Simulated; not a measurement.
# From PBE to G0W0: SnS2 (1T monolayer), part 2 of 2

Wanted: the gap of SnS2 (1T monolayer) with a many-body correction, and the time that it takes.

PBE, then G0W0 on it, plane waves, PAW. Known limits of the many-body steps: finite bands, screening cutoff and k mesh; no spin-orbit coupling in G0W0; screening cutoff under 40 eV in some runs.

So far. Step 2 (Relaxation): The program's warnings for this run: band table not solved further. Step 3 (The PBE band structure): Over mesh and path the gap is 1.572 eV, from k = (0.150, 0.000, 0.000) to k = (0.500, 0.000, 0.000). The least direct gap found is 1.831 eV, at k = (0.500, 0.000, 0.000). On the 6×6×1 mesh alone the same run gives 1.576 eV, so that mesh misses an edge of PBE: 1.576 − 1.572 = +0.004 eV.

## Step 4: G0W0 on the 6×6×1 mesh

G0W0 replaces the xc potential by a self-energy built once from the orbitals of the start. Levels are corrected in the window of bands that the input names, at points of the mesh.

This step: G0W0 on PBE, plane waves, PAW; PAW set soft_1.

Contents of input.yaml:

```yaml
crystal:
  lattice:
    - [3.6665370503, 0.0, 0.0]
    - [-1.8332685251, 3.1753142295, 0.0]
    - [0.0, 0.0, 29.1]
  atoms:
    - { symbol: Sn, position: [0.0, 0.0, 0.5] }
    - { symbol: S, position: [0.3333333333, 0.6666666667, 0.5509605656] }
    - { symbol: S, position: [0.6666666667, 0.3333333333, 0.4490394344] }
  periodic: [true, true, false]
kpoints:
  mp_grid: { grid: [6, 6, 1] }
hamiltonian:
  xc: pbe
  pseudopotentials: { kind: paw, paw: { folder: soft_1 } }
scf:
  occupations: { method: fixed }
  convergence: { dr2_threshold: 1.0e-10 }
gw:
  n_empty_bands: 450
  ecut_chi: 70.0
  qp_bands: [v2, c2]
  qp_kpoints: band_edges
  screening: { model: contour_deformation }
```

Command:

```
$ dft run input.yaml --threads 3 --pin off --max-ram 92160MiB --backend cuda --events-out ev --progress --plain --runs-dir out --devices 1 --max-vram 13GiB
```

Numbers of over 12 decimals in the logs are rounded to 6 here.

Log:

```text
GPUs: using 1 of 1 available (devices: 1).
[...]
GPU FFT provider: cuFFT
GPU libraries: cuBLAS 13.8.2, cuFFT 12.4.0, cuSOLVER 12.3.4
Crystal: 3 atoms, lattice volume = 338.794 Å³
Basis set: ecut = 420 eV, 6577 PW (Γ)
Bands: 17, of which v1, the nominal top of the filled ones, is band 13 counted from 1 (12 counted from 0)
Symmetry: 12 space group operations
[...]
k-points: 7 of 36
[...]
GPU buffer pool allocated for 125000 grid points (all kernels)
[...]
SCF iter   1: F=—  HF=-7830.068439 eV  |F-HF|=—  |Δ(HF+E_count)|=         —  Δρ=1.82e-2  dr2=1.80e0  ethr=3.10e-3  ⟨swp⟩=7.9  Hψ=771  notcnv=0  defer=13
[...]
SCF iter  11: F=-7829.543262 eV  HF=-7829.543262 eV  |F-HF|=5.46e-11  |Δ(HF+E_count)|=  2.74e-10  Δρ=1.20e-7  dr2=5.97e-11  ethr=1.00e-12  ⟨swp⟩=16.9  Hψ=903  notcnv=0
SCF 1 converged in 11 iterations: F = -7829.543262 eV  dr2 = 5.97e-11
[...]
NSCF: frozen V_eff on 7 k-points
the band table was solved once the SCF had ended and its energy, with any forces and stress, was formed, with the checks that follow a solve (1104 applications of the Hamiltonian). They found nothing against the state; the energy, forces and stress were not computed again (output.eigenvalues in the input reference)
[...]
G₀W₀ screening: q 1/7
[... further progress lines ...]
SCF converged after 11 iterations
Free energy (F): -7829.543262 eV
[...]
Internal energy: -7829.543262 eV  (E = F + TS)
E sigma→0 (E₀):  -7829.543262 eV
Fermi energy:    -6.770367 eV
[...]
--- Band table (eV; the first three rows and the last of 7) ---
  k-point 0: bands = [... 9 lower, -7.2345, -7.2345, -6.8574, -6.8574, -4.3411, -2.9108, -1.3067, -1.3067]
  k-point 1: bands = [... 9 lower, -7.8803, -7.8320, -7.4902, -6.7704, -3.8202, -2.0745, -1.1090, -0.7319]
  k-point 2: bands = [... 9 lower, -8.7781, -8.6639, -7.2881, -6.9261, -4.6830, -1.8233, -0.5613, -0.1578]
  k-point 6: bands = [... 9 lower, -10.2948, -9.8864, -7.4118, -7.4118, -4.1043, -0.6364, -0.6364, 0.7778]
--- G₀W₀: contour deformation, 6 samples at zero and on the imaginary axis and 3 off it, 36 q-points, 450 empty bands' worth ---
  eigenvalues of the whole cell's RPA ε∞ on this k-mesh (on a slab, of 1 + 4πα/V) = 1.1576, 2.4722, 2.4722; static W/v taken at q = 0 is 0.591069
  gw.qp_kpoints: band_edges: 7 of 7 stored k-points solved, in 1 pass; an edge of the gap read off the rows below is read off those points alone
    ik  band        ε_KS         Σx   Σc(E_QP)       V_xc       Z   E_QP_lin       E_QP  E_QP is
     0    12     -6.8574   -18.2716     1.8323   -15.9131  0.7305    -7.3906    -7.3836  root
     0    13     -6.8574   -18.2716     1.8323   -15.9131  0.7305    -7.3906    -7.3836  root
     0    14     -4.3411   -11.2663    -3.0014   -15.0483  0.7745    -3.5499    -3.5605  root
     0    15     -2.9108    -7.9464    -3.6913   -12.3089  0.7840    -2.2311    -2.2397  root
     1    12     -7.4902   -17.4302     2.4317   -14.2977  0.7182    -8.2076    -8.1910  root
     1    13     -6.7704   -18.2135     1.8369   -15.8452  0.7315    -7.3084    -7.3017  root
     1    14     -3.8202   -11.7468    -3.2290   -15.8492  0.7544    -2.9284    -2.9468  root
     1    15     -2.0745    -7.8058    -3.7603   -12.2593  0.7752    -1.3723    -1.3813  root
     2    12     -7.2881   -17.8036     2.3381   -14.7898  0.7208    -7.9782    -7.9637  root
     2    13     -6.9261   -18.1496     1.9122   -15.6807  0.7288    -7.4908    -7.4829  root
     2    14     -4.6830   -10.6645    -3.0522   -14.5071  0.7639    -3.8809    -3.8927  root
     2    15     -1.8233    -7.7585    -3.8036   -12.2731  0.7784    -1.0995    -1.1122  root
     3    12     -7.2736   -17.8558     2.2966   -14.8904  0.7206    -7.9567    -7.9424  root
     3    13     -7.0254   -18.1382     1.9569   -15.6127  0.7272    -7.6027    -7.5939  root
     3    14     -5.1942   -10.5566    -2.8758   -14.1817  0.7670    -4.4356    -4.4449  root
     3    15     -1.9846    -7.5358    -3.7859   -12.0153  0.7694    -1.2883    -1.2909  root
     4    12     -7.5684   -17.4097     2.0741   -14.7292  0.7194    -8.1878    -8.1747  root
     4    13     -7.1048   -17.8279     2.1988   -14.9832  0.7254    -7.7626    -7.7507  root
     4    14     -3.8749   -11.7382    -3.2545   -15.8859  0.7483    -2.9613    -2.9818  root
     4    15     -1.1847    -7.7180    -4.0125   -12.5060  0.7936    -0.3877    -0.4093  root
     5    12     -7.6084   -17.4742     2.2104   -14.6307  0.7161    -8.2572    -8.2415  root
     5    13     -7.1243   -17.9491     2.2110   -15.0952  0.7234    -7.7792    -7.7671  root
     5    14     -4.3346   -11.2731    -3.0784   -15.1988  0.7543    -3.4718    -3.4873  root
     5    15     -1.0245    -7.7602    -3.9531   -12.4915  0.7769    -0.2298    -0.2464  root
     6    12     -7.4118   -17.7225     2.2853   -14.7857  0.7179    -8.0775    -8.0633  root
     6    13     -7.4118   -17.7225     2.2853   -14.7857  0.7179    -8.0775    -8.0633  root
     6    14     -4.1043   -11.1423    -3.2148   -15.2340  0.7501    -3.2086    -3.2273  root
     6    15     -0.6364    -7.7876    -4.0478   -12.6443  0.7710     0.1932     0.1725  root
```

It took 23 s on 1 × NVIDIA H100 80GB HBM3 (shared by 6 runs) with 3 threads of AMD EPYC 7R13 (Zen 3), shared host; peak memory 1.8 GiB.

Numbers from this step:

- bands summed: 463
- plane waves in the screening matrix: 477
- q-points in the mesh: 36
- G0W0 gap over the corrected points: 2.857 eV
- k of the valence top: 0, 0.1667, 0
- k of the conduction bottom: 0, -0.5, 0
- starting gap on the mesh: 1.576 eV
- Z at the valence top: 0.7315
- Z at the conduction bottom: 0.7670
- least direct G0W0 gap over the corrected points: 3.149 eV

Over all 7 irreducible mesh points the G0W0 gap is 2.857 eV, from k = (0.000, 0.167, 0.000) to k = (0.000, -0.500, 0.000). The PBE gap of this run on the mesh is 1.576 eV. The two states that bound the G0W0 gap lie that far apart at the start, so the correction of the gap is 2.857 − 1.576 = +1.281 eV.

Labels follow the order of the start: v1 is the top filled band, c1 the lowest empty one; levels that stay degenerate share a row, the window can cut a multiplet, doubted levels are not marked in this list, bands outside the window were not corrected, and the list may be a part of the corrected levels. The levels before and after the correction (eV, zero at the valence-band top of each column):

```
           conduction bottom  valence top
Kohn-Sham               1.58         0.00
     G0W0               2.86         0.00
```

```
                    level  occupation  energy (eV)
Kohn-Sham  (0 0.167 0) v2           2       -0.720
Kohn-Sham  (0 0.167 0) v1           2        0.000
Kohn-Sham  (0 0.167 0) c1           0        2.950
Kohn-Sham  (0 0.167 0) c2           0        4.696
Kohn-Sham   (0 -0.5 0) v2           2       -0.503
Kohn-Sham   (0 -0.5 0) v1           2       -0.255
Kohn-Sham   (0 -0.5 0) c1           0        1.576
Kohn-Sham   (0 -0.5 0) c2           0        4.786
     G0W0  (0 0.167 0) v2           2       -0.889
     G0W0  (0 0.167 0) v1           2        0.000
     G0W0  (0 0.167 0) c1           0        4.355
     G0W0  (0 0.167 0) c2           0        5.920
     G0W0   (0 -0.5 0) v2           2       -0.641
     G0W0   (0 -0.5 0) v1           2       -0.292
     G0W0   (0 -0.5 0) c1           0        2.857
     G0W0   (0 -0.5 0) c2           0        6.011
```

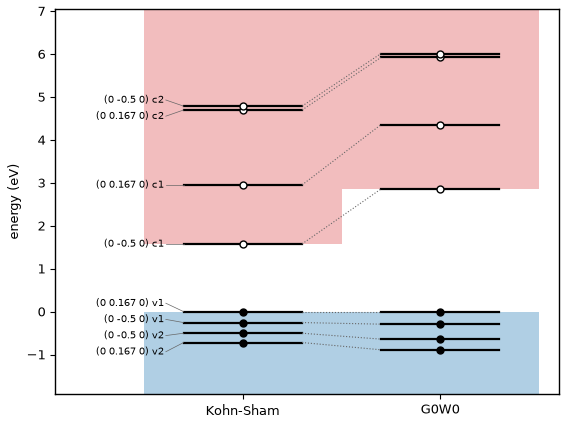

Levels before and after the correction. Shaded: valence and conduction bands. Filled marks are occupied levels, open marks empty ones.

The parts of the quasiparticle energy for the two states that bound the G0W0 gap, in eV on the run's own scale (QP = start + Σx + Σc − Vxc, with Σc at the quasiparticle energy):

```
             edge                       k  band   start       Σx      Σc      Vxc      Z      QP
      valence top   (0.000, 0.167, 0.000)    13  −6.770  −18.213   1.837  −15.845  0.732  −7.302
conduction bottom  (0.000, -0.500, 0.000)    14  −5.194  −10.557  −2.876  −14.182  0.767  −4.445
```

## Step 5: Spin-orbit coupling

This run has two-component orbitals with spin-orbit coupling.

This step: DFT, PBE with spin-orbit coupling, plane waves, PAW; PAW set soft_1.

Contents of input.yaml:

```yaml
crystal:
  lattice:
    - [3.6665370503, 0.0, 0.0]
    - [-1.8332685251, 3.1753142295, 0.0]
    - [0.0, 0.0, 29.1]
  atoms:
    - { symbol: Sn, position: [0.0, 0.0, 0.5] }
    - { symbol: S, position: [0.3333333333, 0.6666666667, 0.5509605656] }
    - { symbol: S, position: [0.6666666667, 0.3333333333, 0.4490394344] }
  periodic: [true, true, false]
kpoints:
  mp_grid: { grid: [6, 6, 1] }
  band_path:
    path:
      - [0.0, 0.0, 0.0]
      - [0.5, 0.0, 0.0]
      - [0.3333333333, 0.3333333333, 0.0]
      - [0.15, 0.0, 0.0]
    npoints: 1
hamiltonian:
  xc: pbe
  pseudopotentials: { kind: paw_fr, paw: { folder: soft_1 } }
scf:
  occupations: { method: fixed }
  n_extra_bands: 10
magnetization:
  noncollinear: true
  spin_orbit: true
output:
  eigenvalues: true
  forces: true
  stress: true
```

Log:

```text
[...]
GPUs: using 1 of 1 available (devices: 1).
[...]
non-collinear run that drives no moment, with spin-orbit: no starting moment large enough to seed its density (crystal.atoms[].spin), no starting occupations that ask for one, no magnetisation constraint and no magnetic field, so the semilocal B_xc is pinned to zero
[...]
GPU FFT provider: cuFFT
GPU libraries: cuBLAS 13.8.2, cuFFT 12.4.0, cuSOLVER 12.3.4
Crystal: 3 atoms, lattice volume = 338.794 Å³
Basis set: ecut = 420 eV, 6577 PW (Γ), exchange–correlation on 50×50×400 points (8 copies of the dense FFT grid, shifted against one another)
Bands: 36, of which v1, the nominal top of the filled ones, is band 26 counted from 1 (25 counted from 0)
Symmetry: 12 space group operations + 12 with time reversal
[...]
k-points: 7 of 36
Projection manifold: j_resolved (fully-relativistic pseudo-atomic orbitals)
[...]
GPU buffer pool allocated for 125000 grid points (all kernels)
[...]
SCF iter   1: F=—  HF=-7832.208131 eV  |F-HF|=—  |Δ(HF+E_count)|=         —  Δρ=1.82e-2  dr2=1.78e0  dr2_m=0.00e0 (ungated)  ethr=3.10e-3  |M|=0.00e0 ∫|m|=0.00e0 μB  |m|>n=0.0e0 m-floor=0.0e0 τ_xc=0.0e0  β_m=0.30  ⟨swp⟩=8.1  Hψ=728  notcnv=0  defer=42
[...]
SCF iter   8: F=-7831.690045 eV  HF=-7831.690045 eV  |F-HF|=7.57e-8  |Δ(HF+E_count)|=   1.72e-6  Δρ=3.79e-6  dr2=7.92e-8  dr2_m=0.00e0 (ungated)  ethr=3.85e-10  |M|=0.00e0 ∫|m|=0.00e0 μB  |m|>n=0.0e0 m-floor=0.0e0 τ_xc=0.0e0  ⟨swp⟩=30.7  Hψ=1539  notcnv=0
SCF 1 converged in 8 iterations: F = -7831.690045 eV  dr2 = 7.92e-8
[...]
concurrent solve slots: 2 of 3 are kept, ahead of what memory takes: no pass of the eigensolver takes more rounds on 2
[...]
SCF converged after 8 iterations
Magnetization: |M| = 0.0000 μB,  M = (+0.0000, +0.0000, +0.0000) μB
Absolute magnetization: 0.0000 μB (∫|m|)
  site 0: m = (+0.0000, +0.0000, +0.0000) μB, |m| = 0.0000 μB  (R = 1.07 Å)
  site 1: m = (+0.0000, +0.0000, +0.0000) μB, |m| = 0.0000 μB  (R = 1.07 Å)
  site 2: m = (+0.0000, +0.0000, +0.0000) μB, |m| = 0.0000 μB  (R = 1.07 Å)
Free energy (F): -7831.690045 eV
[...]
Internal energy: -7831.690045 eV  (E = F + TS)
E sigma→0 (E₀):  -7831.690045 eV
Fermi energy:    -6.767970 eV
[...]
--- Forces (eV/Å), atoms counted from 1 ---
  atom   1  Sn    -0.00000000     0.00000000     0.00000000
  atom   2  S     -0.00000000     0.00000000     0.07074447
  atom   3  S      0.00000000    -0.00000000    -0.07074447
  max |Σ_I F_I| component: 2.78e-17 eV/Å
--- 2D stress c σ (N/m, compression-positive) ---
        1.005103      -0.000000       0.000000
        0.000000       1.005103       0.000000
        0.000000       0.000000       0.000000
  P = ½ c Tr σ = 1.0051 N/m
--- Band table (eV; the first three rows and the last of 7) ---
  k-point 0: bands = [... 22 lower, -6.8789, -6.8789, -6.8327, -6.8327, -4.3358, -4.3358, -2.9497, -2.9497, ... 6 higher]
  k-point 1: bands = [... 22 lower, -7.4856, -7.4856, -6.7680, -6.7680, -3.8177, -3.8177, -2.1183, -2.1183, ... 6 higher]
  k-point 2: bands = [... 22 lower, -7.2883, -7.2883, -6.9233, -6.9233, -4.6797, -4.6797, -1.8446, -1.8446, ... 6 higher]
  k-point 6: bands = [... 22 lower, -7.4162, -7.4162, -7.4055, -7.4055, -4.1000, -4.1000, -0.7568, -0.7568, ... 6 higher]
  ° read free of the cell's end (the report's vacuum.weakly_bound_levels)
```

The job ended after 11 s (1 × NVIDIA H100 80GB HBM3 (shared by 6 runs) with 3 threads; peak memory 0.99 GiB).

Numbers from this step:

* gap: 1.575 eV
* valence top at: k = (0.150, 0.000, 0.000)
* conduction bottom at: M
* least direct gap: 1.833 eV
* cell height: 29.10 Å
* thickness between outer atoms: 2.966 Å
* ionisation potential (top face): 6.763 eV
* electron affinity (top face): 5.189 eV

Over mesh and listed points the gap is 1.575 eV, from k = (0.150, 0.000, 0.000) to k = (0.500, 0.000, 0.000). The least direct gap found is 1.833 eV, at k = (0.500, 0.000, 0.000). On the 6×6×1 mesh alone the same run gives 1.579 eV, so that mesh misses an edge of PBE+SOC: 1.579 − 1.575 = +0.004 eV. PBE+SOC against PBE: 1.575 − 1.572 = +0.003 eV, with the same mesh, set of files (read in its fully relativistic form for the spin-orbit run) and cutoff, and both edges at the same k points. The spin-orbit run sees mesh and listed points alone, so its gap is an upper bound: the coupling can move an edge off these points, and the change over the zone, its sign included where it is small, is not known.

## Step 6: The runs together

Each gap is the least one over the points named; times are wall times on shared hosts, not benchmarks. A G0W0 time includes the run's own self-consistent start. Runs with listed points see these and the mesh alone, so an edge that moves elsewhere is missed. Rows marked * are further runs, not shown as steps, whose inputs differ from the G0W0 step on the same start in the columns given; solver thresholds can differ too. Symmetry makes (0.500, 0.000, 0.000) and (0.000, -0.500, 0.000) one point.

```
    level   mesh       files, cutoff  bands summed, screening                         points  gap (eV)            valence top       conduction bottom  least direct gap (eV)   time
      PBE  6×6×1  soft_1 PAW, 420 eV                        -                  mesh and path     1.572  (0.150, 0.000, 0.000)   (0.500, 0.000, 0.000)                  1.831  9.3 s
  PBE+SOC  6×6×1  soft_1 PAW, 420 eV                        -         mesh and listed points     1.575  (0.150, 0.000, 0.000)   (0.500, 0.000, 0.000)                  1.833   11 s
G0W0@PBE*  6×6×1  soft_1 PAW, 420 eV               193, 38 eV  all 7 irreducible mesh points     2.864  (0.000, 0.167, 0.000)  (0.000, -0.500, 0.000)                  3.173   16 s
 G0W0@PBE  6×6×1  soft_1 PAW, 420 eV               463, 70 eV  all 7 irreducible mesh points     2.857  (0.000, 0.167, 0.000)  (0.000, -0.500, 0.000)                  3.149   23 s
```

## Step 7: Summary of results

```json
{
  "PBE gap over mesh and path": "1.572 eV, from k = (0.150, 0.000, 0.000) to k = (0.500, 0.000, 0.000)",
  "G0W0@PBE gap over all 7 irreducible mesh points": "2.857 eV, from k = (0.000, 0.167, 0.000) to k = (0.000, -0.500, 0.000)",
  "PBE+SOC gap over mesh and listed points": "1.575 eV",
  "GW settings": "6×6×1 mesh, 450 empty bands, screening to 70 eV, PAW set soft_1 files",
  "known limits": "finite bands, screening cutoff and k mesh; no spin-orbit coupling in G0W0; screening cutoff under 40 eV in some runs"
}
```

In words: Over all 7 irreducible mesh points the G0W0 gap is 2.857 eV, from k = (0.000, 0.167, 0.000) to k = (0.000, -0.500, 0.000). The PBE gap of this run on the mesh is 1.576 eV. The two states that bound the G0W0 gap lie that far apart at the start, so the correction of the gap is 2.857 − 1.576 = +1.281 eV. The valence state moves by −7.302 − (−6.770) = −0.532 eV and the conduction state by −4.445 − (−5.194) = +0.749 eV, on the run's own scale; with 193 bands the edge states move by −0.249 and +1.038 eV, so the split between the edges depends on the bands and cutoff. Over mesh and path, PBE puts the valence top at k = (0.150, 0.000, 0.000), where no G0W0 correction was computed. The G0W0 gap over the whole zone is therefore not known from this run; at its settings it can only be equal to or under the 2.857 eV found, and no correction is carried over from another point. For the start itself the gap is 1.572 eV over mesh and path and 1.576 eV on the mesh of the G0W0 run. From 193 bands and 38 eV to 463 bands and 70 eV the gap moves by 2.857 − 2.864 = −0.007 eV; bands and screening cutoff rise together, so their parts are not told apart. Two runs can't test a law of convergence, so the limit is not known. PBE+SOC against PBE: 1.575 − 1.572 = +0.003 eV, with the same mesh, set of files (read in its fully relativistic form for the spin-orbit run) and cutoff, and both edges at the same k points. The spin-orbit run sees mesh and listed points alone, so its gap is an upper bound: the coupling can move an edge off these points, and the change over the zone, its sign included where it is small, is not known. What spin-orbit coupling does to the G0W0 levels was not computed, so no sum with the G0W0 gap is formed. The G0W0 runs are scalar-relativistic. No pair of G0W0 runs that differ in the mesh alone is shown (6×6×1 is a supercell whose nearest images lie 22 Å apart), so the error from the mesh is not known here. G0W0 is shown with one set of atomic data (soft_1 PAW), so the error from the files is not known here. A screening cutoff under 40 eV is crude: G0W0@PBE with 193 bands at 38 eV.

[Paths, hosts, dates, memory and timing lines, banners, echoed tables and standing remarks are left out of the program output.]

[Logs are printed without paths, hosts, clocks, repeated set-up lines and the standing remarks that a program may print on its own settings, such as how far it seeks lower states.]

[Runs of the session that timed out or met a known fault of the program may be left out.]

[Cells called generated may have been cut or substituted from an entry of the Crystallography Open Database or the Materials Project.]

[Hosts, paths, dates, database ids (printed as entryN), source tags and the programs' standing remarks are cut or masked in the printed files.]
